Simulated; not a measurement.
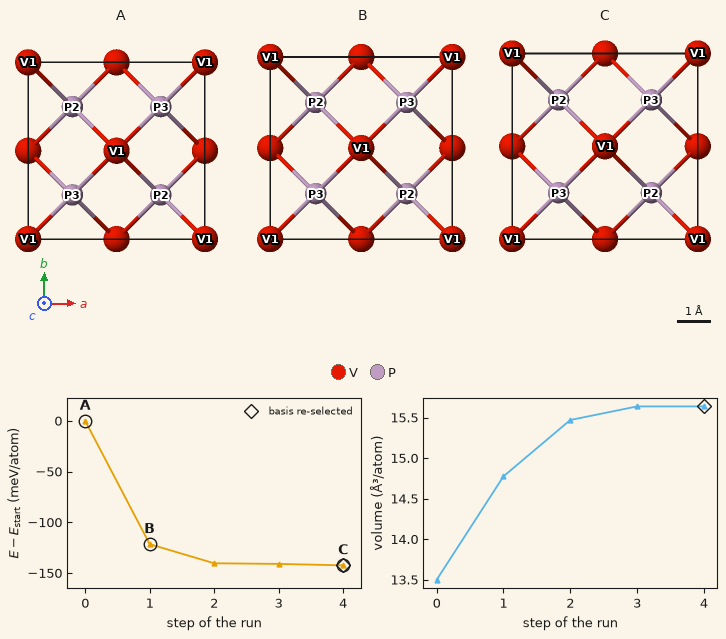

Frames of a relaxation of a crystal of VP2 (built on the fluorite_225 type) (coarse preliminary run), marked on the history of the run. The picture is a ball-and-stick view of the conventional cell (4 times the calculation's cell), seen along the c axis. Lengths and directions refer to the drawn axes.

Case: fluorite type (Fm-3m, No. 225).

The calculation used DFT PBE, scalar-relativistic, plane waves, PAW.

Input
```yaml
crystal:
  lattice:
    - [0.0, 2.7256333746, 2.7256333746]
    - [2.7256333746, 0.0, 2.7256333746]
    - [2.7256333746, 2.7256333746, 0.0]
  atoms:
    - { symbol: V, position: [0.0, 0.0, 0.0], spin: 0.61 }
    - { symbol: P, position: [0.25, 0.25, 0.25] }
    - { symbol: P, position: [0.75, 0.75, 0.75] }
basis:
  ecutwfc: 420
kpoints:
  mp_grid: { grid: [6, 6, 6] }
hamiltonian:
  xc: pbe
scf:
  occupations: { method: gaussian, width: 0.1 }
  lower_state_search: "off"
output:
  forces: true
  stress: true
  eigenvalues: true
  populations: true
magnetization:
  spin_polarized: true
relax:
  adjacent_minimum: "off"
  f_tol: 0.04
  max_steps: 70
  cell: { stress_tol: 0.4 }
```

Launched with:
```bash
dft run input.yaml --threads 1 --pin off --max-ram 2560MiB --backend cpu --events-out ev --progress --plain --runs-dir out
```

> What happens along the run?

Over 3 accepted moves (4 points after the start) the energy falls by 142 meV per atom. All forces vanish by symmetry, so only the cell relaxes. The pressure goes from 23.96 to 0.14 GPa. At 1 point the geometry stayed and the basis and grid were re-selected for the new cell (energy shift of 1.4 meV per atom at most each time). No atom moves by more than 0.005 Å relative to the cell. The volume changes by +15.8 %, with a = b = c 5.451 → 5.725 Å (+5.0 %). Some distances before and after: V1–P2 2.360 → 2.479 Å. The space group stays Fm-3m (No. 225). From step 0 to 1: volume +9.5 %, energy −121 meV per atom. From step 1 to 4: volume +5.8 %, energy −20.9 meV per atom.

| step | E − E(0), meV/atom | pressure, GPa | volume, Å³/atom | note |
| --- | --- | --- | --- | --- |
| 0 | 0.00 | 23.96 | 13.499 |  |
| 1 | -121.48 | 7.73 | 14.775 |  |
| 2 | -140.32 | 1.31 | 15.470 |  |
| 3 | -140.93 | -0.03 | 15.638 |  |
| 4 | -142.36 | 0.14 | 15.638 | same geometry, new basis |

The PBE cell relaxation behind this (3 atoms in its input) took 9.1 s (wall time) on one thread of Arm Neoverse V2, with a peak memory of 0.31 GiB. The host was shared, and the program was a development build.
